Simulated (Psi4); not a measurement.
Run report: PH4 (charge +1), field calculation

- system: PH4 (phosphonium), charge +1
- method: DLPNO-CCSD/2ZaPa-NR, RHF, in an applied electric field (Psi4 1.11)

The geometry comes from this level: GFN2-xTB.

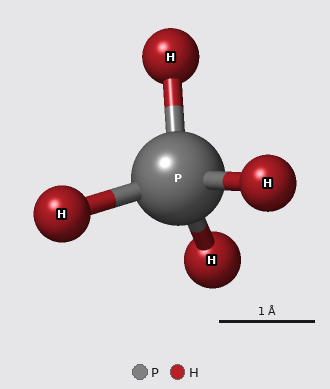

The structure as given in the input (ball-and-stick view, seen at a tilt). Bond lengths as drawn: H–P 1.38 Å.

### The input (calc.dat)
```
memory 1600 MB

molecule {
  1 1
  P
  H 1 1.375057
  H 1 1.375079 2 109.47152
  H 1 1.375189 2 109.45733 3 -120.00612
  H 1 1.375039 2 109.4797 4 -119.99432
  symmetry c1
  no_reorient
  no_com
}

set globals {
  scf_type        df
  freeze_core     true
  pno_convergence tight
  perturb_h       true
  perturb_with    dipole
  perturb_dipole  [0.0, 0.0, -0.005]
  docc            [8]
}

result = energy('dlpno-ccsd/2ZaPa-NR')
```

Run on 1 thread of Intel Xeon (Sapphire Rapids), 64 GiB of memory available, shared host.

Command:
```bash
psi4 calc.dat calc.out -n 1
```

### The program's output
```
Psi4 1.11 release

   => Loading Basis Set <=

    Name: 2ZAPA-NR
    Role: ORBITAL
    Keyword: BASIS

RuntimeError:
Fatal Error: Got 8 alpha electrons, expected 9.
DOCC and SOCC must specify the occupation of all electrons or none.

Printing out the relevant lines from the Psithon --> Python processed input file:
    core.set_global_option("PNO_CONVERGENCE", "tight")
    core.set_global_option("PERTURB_H", "true")
    core.set_global_option("PERTURB_WITH", "dipole")
    core.set_global_option("PERTURB_DIPOLE", [0.0, 0.0, -0.005])
    core.set_global_option("DOCC", [8])
--> result = energy('dlpno-ccsd/2ZaPa-NR')

!----------------------------------------------------------------------------------!
!                                                                                  !
! Fatal Error: Got 8 alpha electrons, expected 9.                                  !
! DOCC and SOCC must specify the occupation of all electrons or none.              !
!                                                                                  !
!----------------------------------------------------------------------------------!

    Psi4 run time: 0:00:00.15
```

### Outcome

| quantity | value |
| --- | --- |
| outcome | refused by the program |

### What went wrong

Some settings of this run were drawn to be unusual or wrong (docc set to [8]). The program refused the input: “Fatal Error: Got 8 alpha electrons, expected 9. DOCC and SOCC must specify the occupation of all electrons or none.”

Timing: the Psi4 run behind this (5 atoms in its input) lasted 1.2 s of wall time on one thread of Intel Xeon Platinum 8488C (Sapphire Rapids). The machine was shared, so the time is rough.
